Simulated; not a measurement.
# Geometry relaxation of Mg3CdS4 (part 1 of 2)

System: Mg3CdS4 (P4/mmm, 8 atoms in the cell).
Method: DFT, PBE, plane waves, PAW, no spin polarisation.

The structure was made by a generator, so it may or may not be a known phase. Some settings of this run were made unusual or wrong on purpose. Figures and captions count atoms from 1; the log counts them from 0 in places.

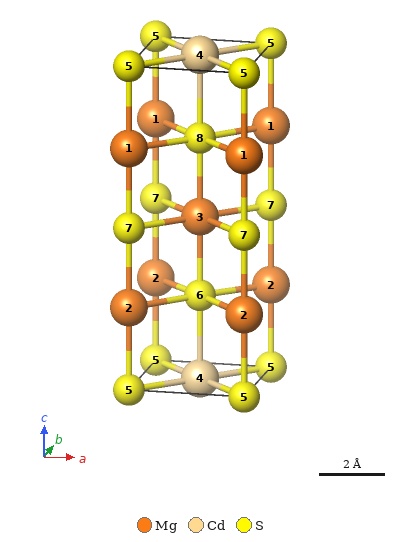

Fig. 1: The starting structure (ball-and-stick view of the cell of the calculation, seen slightly off an axis; atoms are numbered from 1 in the order of the input). Near neighbours in the crystal (not all of them lie inside the picture): Mg has 6 S at 2.53 to 2.65 Å; Cd has 6 S at 2.60 to 2.67 Å; S has 4 Cd at 2.60 Å and 2 Mg at 2.65 Å; S has 1 Cd at 2.67 Å and 5 Mg at 2.53 to 2.60 Å; S has 6 Mg at 2.56 to 2.60 Å.

Input file:
```yaml
crystal:
  lattice:
    - [3.6759512132, 0.0, 0.0]
    - [0.0, 3.6759512132, 0.0]
    - [0.0, 0.0, 10.4138046983]
  atoms:
    - { symbol: Mg, position: [0.0, 0.0, 0.7458355682] }
    - { symbol: Mg, position: [0.0, 0.0, 0.2541644318] }
    - { symbol: Mg, position: [0.5, 0.5, 0.5] }
    - { symbol: Cd, position: [0.5, 0.5, 0.0] }
    - { symbol: S, position: [0.0, 0.0, 0.0] }
    - { symbol: S, position: [0.5, 0.5, 0.2568429794] }
    - { symbol: S, position: [0.0, 0.0, 0.5] }
    - { symbol: S, position: [0.5, 0.5, 0.7431570206] }
basis:
  ecutwfc: 420
kpoints:
  mp_grid: { grid: [1, 1, 1] }
hamiltonian:
  xc: pbe
scf:
  occupations: { method: gaussian, width: 0.02 }
  max_iter: 60
output:
  forces: true
  eigenvalues: true
  stress: true
relax:
  adjacent_minimum: "off"
  f_tol: 0.01
  max_steps: 30
  cell: { stress_tol: 0.1, fix: [volume] }
```

Run on 4 threads of Arm Neoverse V2, 24 GiB of memory available, shared host.

Command:
```bash
dft run input.yaml --threads 4 --pin off --max-ram 8192MiB --backend cpu --events-out ev --progress --plain --runs-dir out
```

Output:
```
The last accepted step is kept in [file] (removed where the run ends without a failure and the disk answers)
Engine: dft, aarch64-unknown-linux-gnu
Pseudopotentials: kind: paw
Pseudopotential: Mg, paw, valence charge 10, recommended cutoff 420 eV (normal), Mg.paw
Pseudopotential: Cd, paw, valence charge 20, recommended cutoff 420 eV (normal), Cd.paw
Pseudopotential: S, paw, valence charge 6, recommended cutoff 420 eV (normal), S.paw
Functional definition: PBE
  parameter kappa = 0.804
  parameter beta = 0.06672455060314922
  exchange = pbe_x(kappa = kappa, mu = beta*pi^2/3)
  correlation = pbe_c(beta = beta)
Crystal: 8 atoms, lattice volume = 140.718 Å³
Basis set: ecut = 420 eV, 2755 PW (Γ), exchange–correlation on 50×50×144 points (8 copies of the dense FFT grid, shifted against one another)
Bands: 45, of which v1, the nominal top of the filled ones, is band 37 counted from 1 (36 counted from 0)
Symmetry: 16 space group operations
Space group: P4/mmm (ITA 123), of the structure as read, at distance tolerance 5.2e-5 Å
k-points: 1
Non-local potential: Mg, projectors of the file, l = 0: 3, l = 1: 2, l = 2: 1
Non-local potential: Cd, projectors of the file, l = 0: 3, l = 1: 2, l = 2: 2, l = 3: 1
Non-local potential: S, projectors of the file, l = 0: 2, l = 1: 2, l = 2: 2
PAW form: soft (Blöchl's): semilocal exchange-correlation on the pseudo side does not see the compensation charge
PAW one-centre angular grid: Mg, 110 points (default); XC on 64 Gauss nodes
PAW one-centre angular grid: Cd, 590 points (default); XC on 64 Gauss nodes
PAW one-centre angular grid: S, 110 points (default); XC on 64 Gauss nodes
Initial density: superposition of atomic densities (neutral atoms: chi_scale 0, normalization atom), corrected by the library's trained network
Initial wavefunctions: pseudopotential atomic-orbital guess
Functional: x = pbe(κ = 0.804, μ = 0.2195149727645171), c = pbe(β = 0.06672455060314922)
SCF iter   1: F=—  HF=-17630.301144 eV  |F-HF|=—  |Δ(HF+E_count)|=         —  Δρ=3.49e-2  dr2=2.16e0  ethr=1.77e-3  ⟨swp⟩=8.0  Hψ=179  notcnv=0
preconditioner: auto → Resta (q_TF=auto, 2.451 Å⁻¹)  ε∞=5.3  [insulator: Δε(μ)=2.122 eV  Ē_g=9.818 eV  σ=0.020 eV  W_gap=1.00  n_scr=32 (ndim 8)  ℏωp=20.3 eV  f_vac=0.000  D(μ)=0.00/eV (n_scr^D=0)  ε∞_Penn≈5.3]
SCF iter   2: F=—  HF=-17629.843488 eV  |F-HF|=—  |Δ(HF+E_count)|=   4.58e-1  Δρ=1.74e-2  dr2=4.79e-1  ethr=1.77e-3  ⟨swp⟩=2.0  Hψ=77  notcnv=0  defer=1
SCF iter   3: F=—  HF=-17629.872826 eV  |F-HF|=—  |Δ(HF+E_count)|=   2.93e-2  Δρ=4.89e-3  dr2=3.00e-2  ethr=6.47e-4  ⟨swp⟩=2.0  Hψ=78  notcnv=0  defer=1
SCF iter   4: F=—  HF=-17629.900385 eV  |F-HF|=—  |Δ(HF+E_count)|=   2.76e-2  Δρ=1.65e-3  dr2=3.72e-3  ethr=4.06e-5  ⟨swp⟩=4.0  Hψ=74  notcnv=0  defer=1
SCF iter   5: F=—  HF=-17629.904016 eV  |F-HF|=—  |Δ(HF+E_count)|=   3.63e-3  Δρ=3.07e-4  dr2=1.49e-4  ethr=5.03e-6  ⟨swp⟩=2.0  Hψ=72  notcnv=0  defer=1
SCF iter   6: F=—  HF=-17629.904109 eV  |F-HF|=—  |Δ(HF+E_count)|=   9.29e-5  Δρ=6.12e-5  dr2=3.89e-6  ethr=2.01e-7  ⟨swp⟩=2.0  Hψ=71  notcnv=0  defer=1
SCF iter   7: F=—  HF=-17629.904179 eV  |F-HF|=—  |Δ(HF+E_count)|=   6.95e-5  Δρ=1.69e-5  dr2=3.56e-7  ethr=5.25e-9  ⟨swp⟩=2.0  Hψ=87  notcnv=0  defer=1
SCF iter   8: F=-17629.904179 eV  HF=-17629.904179 eV  |F-HF|=5.38e-10  |Δ(HF+E_count)|=   1.40e-7  Δρ=4.47e-6  dr2=2.69e-8  ethr=1.35e-10  ⟨swp⟩=10.0  Hψ=224  notcnv=0
SCF 1 converged in 8 iterations: F = -17629.904179 eV  dr2 = 2.69e-8
  greatest PAW one-centre occupation: 1.000 electrons in one spin orbital (limit 2), on the Cd atom at site 3 (counted from 0), in its partial waves of l = 0
relax step   1: F+E_penalty+E_count = -17629.90417879 eV  Δ(F+E_penalty+E_count) = +0.000e0 eV  max|allowed force component| = 1.986e-1 eV/Å  Δτ_max = 0.0000 Å  P = +19.927 GPa  Ω = 140.718 Å³  fix = [volume]  reactions: volume +19.927 GPa  (8 SCF iters, dr2 threshold 1.00e-7 eV, accepted)
Basis set: ecut = 420 eV, 2753 PW (Γ), exchange–correlation on 50×50×144 points (8 copies of the dense FFT grid, shifted against one another)
Initial density: handed on by an earlier stage of this run
Initial wavefunctions: those handed on with the density
iter 1 solved again at ethr=1.09e-4 eV; its pass at ethr=3.10e-3 eV (dr2=8.04e-2 eV) is discarded
SCF iter   1: F=—  HF=-17631.065639 eV  |F-HF|=—  |Δ(HF+E_count)|=         —  Δρ=6.87e-3  dr2=8.46e-2  ethr=1.09e-4  ⟨swp⟩=2.0  Hψ=221  notcnv=0
preconditioner: auto → Resta (q_TF=auto, 2.451 Å⁻¹)  ε∞=5.1  [insulator: Δε(μ)=1.394 eV  Ē_g=9.988 eV  σ=0.020 eV  W_gap=1.00  n_scr=38 (ndim 8)  ℏωp=20.3 eV  f_vac=0.019  D(μ)=0.00/eV (n_scr^D=0)  ε∞_Penn≈5.1]
SCF iter   2: F=—  HF=-17631.048845 eV  |F-HF|=—  |Δ(HF+E_count)|=   1.68e-2  Δρ=3.95e-3  dr2=2.40e-2  ethr=1.09e-4  ⟨swp⟩=3.0  Hψ=58  notcnv=0
SCF iter   3: F=—  HF=-17631.043311 eV  |F-HF|=—  |Δ(HF+E_count)|=   5.53e-3  Δρ=6.20e-4  dr2=5.90e-4  ethr=3.25e-5  ⟨swp⟩=3.0  Hψ=78  notcnv=0
SCF iter   4: F=—  HF=-17631.043614 eV  |F-HF|=—  |Δ(HF+E_count)|=   3.03e-4  Δρ=2.47e-4  dr2=6.16e-5  ethr=7.97e-7  ⟨swp⟩=2.0  Hψ=73  notcnv=0
SCF iter   5: F=—  HF=-17631.043635 eV  |F-HF|=—  |Δ(HF+E_count)|=   2.11e-5  Δρ=1.02e-4  dr2=1.08e-5  ethr=8.32e-8  ⟨swp⟩=2.0  Hψ=69  notcnv=0
SCF iter   6: F=-17631.043634 eV  HF=-17631.043634 eV  |F-HF|=3.87e-7  |Δ(HF+E_count)|=   1.05e-6  Δρ=1.61e-5  dr2=2.86e-7  ethr=1.08e-9  ⟨swp⟩=5.0  Hψ=196  notcnv=0
SCF 2 converged in 6 iterations: F = -17631.043634 eV  dr2 = 2.86e-7
relax step   2: F+E_penalty+E_count = -17631.04363395 eV  Δ(F+E_penalty+E_count) = -1.139e0 eV  max|allowed force component| = 2.015e-1 eV/Å  Δτ_max = 0.0326 Å  P = +20.424 GPa  Ω = 140.718 Å³  energy of the carried Pulay correction = +7.821e-16 eV  fix = [volume]  reactions: volume +20.424 GPa  (6 SCF iters, dr2 threshold 8.00e-7 eV, accepted)
Basis set: ecut = 420 eV, 2767 PW (Γ), exchange–correlation on 50×50×144 points (8 copies of the dense FFT grid, shifted against one another)
iter 1 solved again at ethr=8.18e-5 eV; its pass at ethr=3.10e-3 eV (dr2=6.06e-2 eV) is discarded
SCF iter   1: F=—  HF=-17631.907479 eV  |F-HF|=—  |Δ(HF+E_count)|=         —  Δρ=6.96e-3  dr2=6.53e-2  ethr=8.18e-5  ⟨swp⟩=3.0  Hψ=221  notcnv=0
preconditioner: auto → Resta (q_TF=auto, 2.451 Å⁻¹)  ε∞=5.0  [insulator: Δε(μ)=1.388 eV  Ē_g=10.130 eV  σ=0.020 eV  W_gap=1.00  n_scr=38 (ndim 8)  ℏωp=20.3 eV  f_vac=0.030  D(μ)=0.00/eV (n_scr^D=0)  ε∞_Penn≈5.0]
SCF iter   2: F=—  HF=-17631.891067 eV  |F-HF|=—  |Δ(HF+E_count)|=   1.64e-2  Δρ=3.99e-3  dr2=2.25e-2  ethr=8.18e-5  ⟨swp⟩=2.0  Hψ=53  notcnv=0
SCF iter   3: F=—  HF=-17631.884751 eV  |F-HF|=—  |Δ(HF+E_count)|=   6.32e-3  Δρ=5.11e-4  dr2=2.12e-4  ethr=3.04e-5  ⟨swp⟩=3.0  Hψ=75  notcnv=0
SCF iter   4: F=—  HF=-17631.884888 eV  |F-HF|=—  |Δ(HF+E_count)|=   1.37e-4  Δρ=1.64e-4  dr2=3.07e-5  ethr=2.86e-7  ⟨swp⟩=2.0  Hψ=73  notcnv=0
SCF iter   5: F=—  HF=-17631.884895 eV  |F-HF|=—  |Δ(HF+E_count)|=   7.20e-6  Δρ=6.21e-5  dr2=3.99e-6  ethr=4.14e-8  ⟨swp⟩=2.0  Hψ=75  notcnv=0
SCF iter   6: F=-17631.884895 eV  HF=-17631.884895 eV  |F-HF|=2.44e-7  |Δ(HF+E_count)|=   7.52e-7  Δρ=1.47e-5  dr2=2.26e-7  ethr=1.08e-9  ⟨swp⟩=6.0  Hψ=196  notcnv=0
SCF 3 converged in 6 iterations: F = -17631.884895 eV  dr2 = 2.26e-7
relax step   3: F+E_penalty+E_count = -17631.88489489 eV  Δ(F+E_penalty+E_count) = -8.413e-1 eV  max|allowed force component| = 1.666e-1 eV/Å  Δτ_max = 0.0116 Å  P = +22.667 GPa  Ω = 140.718 Å³  fix = [volume]  reactions: volume +22.667 GPa  (6 SCF iters, dr2 threshold 8.00e-7 eV, accepted)
Basis set: ecut = 420 eV, 2757 PW (Γ), exchange–correlation on 50×50×144 points (8 copies of the dense FFT grid, shifted against one another)
iter 1 solved again at ethr=1.04e-4 eV; its pass at ethr=3.10e-3 eV (dr2=7.69e-2 eV) is discarded
SCF iter   1: F=—  HF=-17632.001903 eV  |F-HF|=—  |Δ(HF+E_count)|=         —  Δρ=7.85e-3  dr2=8.18e-2  ethr=1.04e-4  ⟨swp⟩=2.0  Hψ=203  notcnv=0
preconditioner: auto → Resta (q_TF=auto, 2.451 Å⁻¹)  ε∞=4.8  [insulator: Δε(μ)=1.593 eV  Ē_g=10.382 eV  σ=0.020 eV  W_gap=1.00  n_scr=38 (ndim 8)  ℏωp=20.3 eV  f_vac=0.043  D(μ)=0.00/eV (n_scr^D=0)  ε∞_Penn≈4.8]
SCF iter   2: F=—  HF=-17631.979196 eV  |F-HF|=—  |Δ(HF+E_count)|=   2.27e-2  Δρ=4.22e-3  dr2=2.32e-2  ethr=1.04e-4  ⟨swp⟩=2.0  Hψ=53  notcnv=0
SCF iter   3: F=—  HF=-17631.972548 eV  |F-HF|=—  |Δ(HF+E_count)|=   6.65e-3  Δρ=7.41e-4  dr2=5.40e-4  ethr=3.14e-5  ⟨swp⟩=2.0  Hψ=74  notcnv=0
SCF iter   4: F=—  HF=-17631.972494 eV  |F-HF|=—  |Δ(HF+E_count)|=   5.47e-5  Δρ=2.71e-4  dr2=7.86e-5  ethr=7.30e-7  ⟨swp⟩=2.0  Hψ=89  notcnv=0
SCF iter   5: F=—  HF=-17631.972500 eV  |F-HF|=—  |Δ(HF+E_count)|=   6.25e-6  Δρ=7.27e-5  dr2=6.02e-6  ethr=1.06e-7  ⟨swp⟩=2.0  Hψ=75  notcnv=0
SCF iter   6: F=-17631.972503 eV  HF=-17631.972503 eV  |F-HF|=1.24e-7  |Δ(HF+E_count)|=   3.17e-6  Δρ=1.28e-5  dr2=2.03e-7  ethr=1.08e-9  ⟨swp⟩=6.0  Hψ=194  notcnv=0
SCF 4 converged in 6 iterations: F = -17631.972503 eV  dr2 = 2.03e-7
relax step   4: F+E_penalty+E_count = -17631.97250318 eV  Δ(F+E_penalty+E_count) = -8.761e-2 eV  max|allowed force component| = 6.475e-1 eV/Å  Δτ_max = 0.0420 Å  P = +27.341 GPa  Ω = 140.718 Å³  energy of the carried Pulay correction = -2.523e-18 eV  fix = [volume]  reactions: volume +27.341 GPa  (6 SCF iters, dr2 threshold 8.00e-7 eV, accepted)
Basis set: ecut = 420 eV, 2775 PW (Γ), exchange–correlation on 50×50×144 points (8 copies of the dense FFT grid, shifted against one another)
iter 1 solved again at ethr=1.97e-5 eV; its pass at ethr=3.10e-3 eV (dr2=1.45e-2 eV) is discarded
SCF iter   1: F=—  HF=-17632.067168 eV  |F-HF|=—  |Δ(HF+E_count)|=         —  Δρ=3.39e-3  dr2=1.50e-2  ethr=1.97e-5  ⟨swp⟩=3.0  Hψ=192  notcnv=0
preconditioner: auto → Resta (q_TF=auto, 2.451 Å⁻¹)  ε∞=4.9  [insulator: Δε(μ)=1.530 eV  Ē_g=10.255 eV  σ=0.020 eV  W_gap=1.00  n_scr=38 (ndim 8)  ℏωp=20.3 eV  f_vac=0.032  D(μ)=0.00/eV (n_scr^D=0)  ε∞_Penn≈4.9]
SCF iter   2: F=—  HF=-17632.063526 eV  |F-HF|=—  |Δ(HF+E_count)|=   3.64e-3  Δρ=1.77e-3  dr2=3.85e-3  ethr=1.97e-5  ⟨swp⟩=2.0  Hψ=53  notcnv=0
SCF iter   3: F=—  HF=-17632.062545 eV  |F-HF|=—  |Δ(HF+E_count)|=   9.82e-4  Δρ=2.98e-4  dr2=9.05e-5  ethr=5.20e-6  ⟨swp⟩=2.0  Hψ=74  notcnv=0
SCF iter   4: F=—  HF=-17632.062666 eV  |F-HF|=—  |Δ(HF+E_count)|=   1.22e-4  Δρ=1.05e-4  dr2=1.20e-5  ethr=1.22e-7  ⟨swp⟩=2.0  Hψ=89  notcnv=0
SCF iter   5: F=—  HF=-17632.062668 eV  |F-HF|=—  |Δ(HF+E_count)|=   1.99e-6  Δρ=3.17e-5  dr2=1.06e-6  ethr=1.63e-8  ⟨swp⟩=2.0  Hψ=75  notcnv=0
SCF iter   6: F=-17632.062669 eV  HF=-17632.062669 eV  |F-HF|=3.04e-8  |Δ(HF+E_count)|=   6.76e-7  Δρ=4.65e-6  dr2=3.10e-8  ethr=1.08e-9  ⟨swp⟩=6.0  Hψ=179  notcnv=0
SCF 5 converged in 6 iterations: F = -17632.062669 eV  dr2 = 3.10e-8
relax step   5: F+E_penalty+E_count = -17632.06266898 eV  Δ(F+E_penalty+E_count) = -9.017e-2 eV  max|allowed force component| = 2.385e-2 eV/Å  Δτ_max = 0.0326 Å  P = +25.265 GPa  Ω = 140.718 Å³  energy of the carried Pulay correction = -1.009e-17 eV  fix = [volume]  reactions: volume +25.265 GPa  (6 SCF iters, dr2 threshold 8.00e-7 eV, accepted)
iter 1 solved again at ethr=3.33e-8 eV; its pass at ethr=3.10e-3 eV (dr2=2.46e-5 eV) is discarded
SCF iter   1: F=—  HF=-17632.062679 eV  |F-HF|=—  |Δ(HF+E_count)|=         —  Δρ=1.05e-4  dr2=2.80e-5  ethr=3.33e-8  ⟨swp⟩=2.0  Hψ=181  notcnv=0
preconditioner: auto → Resta (q_TF=auto, 2.451 Å⁻¹)  ε∞=4.9  [insulator: Δε(μ)=1.521 eV  Ē_g=10.257 eV  σ=0.020 eV  W_gap=1.00  n_scr=38 (ndim 8)  ℏωp=20.3 eV  f_vac=0.034  D(μ)=0.00/eV (n_scr^D=0)  ε∞_Penn≈4.9]
SCF iter   2: F=—  HF=-17632.062700 eV  |F-HF|=—  |Δ(HF+E_count)|=   2.11e-5  Δρ=4.63e-5  dr2=4.29e-6  ethr=3.33e-8  ⟨swp⟩=2.0  Hψ=73  notcnv=0
SCF iter   3: F=—  HF=-17632.062699 eV  |F-HF|=—  |Δ(HF+E_count)|=   7.23e-7  Δρ=9.18e-6  dr2=8.76e-8  ethr=5.80e-9  ⟨swp⟩=2.0  Hψ=57  notcnv=0
SCF iter   4: F=-17632.062699 eV  HF=-17632.062699 eV  |F-HF|=4.06e-9  |Δ(HF+E_count)|=   2.28e-8  Δρ=2.04e-6  dr2=8.99e-9  ethr=4.80e-11  ⟨swp⟩=5.0  Hψ=159  notcnv=0
SCF 6 converged in 4 iterations: F = -17632.062699 eV  dr2 = 8.99e-9
relax step   6: F+E_penalty+E_count = -17632.06269910 eV  Δ(F+E_penalty+E_count) = -3.012e-5 eV  max|allowed force component| = 1.576e-2 eV/Å  Δτ_max = 0.0018 Å  P = +25.238 GPa  Ω = 140.718 Å³  energy of the carried Pulay correction = -7.569e-18 eV  fix = [volume]  reactions: volume +25.238 GPa  (4 SCF iters, dr2 threshold 3.55e-8 eV, accepted)
iter 1 solved again at ethr=6.76e-9 eV; its pass at ethr=3.10e-3 eV (dr2=5.01e-6 eV) is discarded
SCF iter   1: F=—  HF=-17632.062685 eV  |F-HF|=—  |Δ(HF+E_count)|=         —  Δρ=3.92e-5  dr2=5.41e-6  ethr=6.76e-9  ⟨swp⟩=2.0  Hψ=158  notcnv=0
preconditioner: auto → Resta (q_TF=auto, 2.451 Å⁻¹)  ε∞=4.9  [insulator: Δε(μ)=1.522 eV  Ē_g=10.258 eV  σ=0.020 eV  W_gap=1.00  n_scr=38 (ndim 8)  ℏωp=20.3 eV  f_vac=0.034  D(μ)=0.00/eV (n_scr^D=0)  ε∞_Penn≈4.9]
SCF iter   2: F=—  HF=-17632.062711 eV  |F-HF|=—  |Δ(HF+E_count)|=   2.54e-5  Δρ=1.43e-5  dr2=4.86e-7  ethr=6.76e-9  ⟨swp⟩=2.0  Hψ=80  notcnv=0
SCF iter   3: F=-17632.062711 eV  HF=-17632.062711 eV  |F-HF|=2.50e-9  |Δ(HF+E_count)|=   7.95e-8  Δρ=3.66e-6  dr2=1.09e-8  ethr=2.10e-11  ⟨swp⟩=3.0  Hψ=180  notcnv=0
SCF 7 converged in 3 iterations: F = -17632.062711 eV  dr2 = 1.09e-8
relax step   7: F+E_penalty+E_count = -17632.06271057 eV  Δ(F+E_penalty+E_count) = -1.147e-5 eV  max|allowed force component| = 2.405e-4 eV/Å  Δτ_max = 0.0007 Å  P = +25.244 GPa  Ω = 140.718 Å³  energy of the carried Pulay correction = -7.569e-18 eV  fix = [volume]  reactions: volume +25.244 GPa  (3 SCF iters, dr2 threshold 1.55e-8 eV, accepted)
Basis set: ecut = 420 eV, 2775 PW (Γ), exchange–correlation on 54×54×128 points (8 copies of the dense FFT grid, shifted against one another)
Initial wavefunctions: pseudopotential atomic-orbital guess (no wavefunctions were taken with the density)
iter 1 solved again at ethr=1.07e-7 eV; its pass at ethr=3.10e-3 eV (dr2=7.89e-5 eV) is discarded
SCF iter   1: F=—  HF=-17632.062933 eV  |F-HF|=—  |Δ(HF+E_count)|=         —  Δρ=1.51e-4  dr2=3.64e-6  ethr=1.07e-7  ⟨swp⟩=3.0  Hψ=298  notcnv=0
SCF iter   2: F=—  HF=-17632.063012 eV  |F-HF|=—  |Δ(HF+E_count)|=   7.81e-5  Δρ=7.82e-5  dr2=9.57e-7  ethr=4.92e-9  ⟨swp⟩=2.0  Hψ=88  notcnv=0
SCF iter   3: F=—  HF=-17632.063028 eV  |F-HF|=—  |Δ(HF+E_count)|=   1.66e-5  Δρ=4.74e-6  dr2=2.01e-8  ethr=1.29e-9  ⟨swp⟩=2.0  Hψ=82  notcnv=0
SCF iter   4: F=—  HF=-17632.063028 eV  |F-HF|=—  |Δ(HF+E_count)|=   1.45e-8  Δρ=1.68e-6  dr2=1.97e-9  ethr=2.72e-11  ⟨swp⟩=3.0  Hψ=81  notcnv=0
SCF iter   5: F=-17632.063028 eV  HF=-17632.063028 eV  |F-HF|=3.64e-11  |Δ(HF+E_count)|=   1.60e-9  Δρ=4.42e-7  dr2=1.86e-10  ethr=1.00e-12  ⟨swp⟩=6.0  Hψ=166  notcnv=0
SCF 8 converged in 5 iterations: F = -17632.063028 eV  dr2 = 1.86e-10
relax step   8: F+E_penalty+E_count = -17632.06302813 eV  Δ(F+E_penalty+E_count) = -3.176e-4 eV  max|allowed force component| = 7.435e-5 eV/Å  Δτ_max = 0.0000 Å  P = +25.250 GPa  Ω = 140.718 Å³  fix = [volume]  reactions: volume +25.250 GPa  stress off target by 8.48e-3 GPa on what of the cell is left free  SCF on the basis re-selected at this cell (its energy is not comparable with the rows above)  (5 SCF iters)
```

Timing: the run behind this (8 atoms in its input) took 2.8 s on 4 threads of Arm Neoverse V2. The machine was shared, so the time is rough. The program was a development build.
